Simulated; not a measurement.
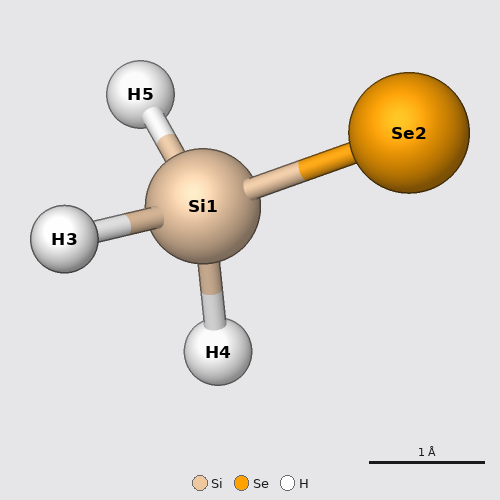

The view is orthographic, and the bar gives the scale. Charge −1, singlet. The computed structure is the end point of a PBE0-D4/def2-TZVPD optimisation. No frequency run is at hand to confirm it as a minimum.

Give an XYZ file in the frame of the picture: x to the right, y up, z towards the viewer, origin at the mean of the atomic positions.

```xyz
5
H3SeSi
Si  -0.04  -0.01  -0.02
Se   1.77   0.63   1.05
H   -1.25  -0.30   0.84
H    0.10  -1.28  -0.83
H   -0.58   0.96  -1.04
```

Run time: the PBE0-D4/def2-TZVPD run behind this (5 atoms in its input) took 12 s of wall time on 2 threads of Arm Neoverse V2. The host was shared, so the time is rough. The program was a development build.
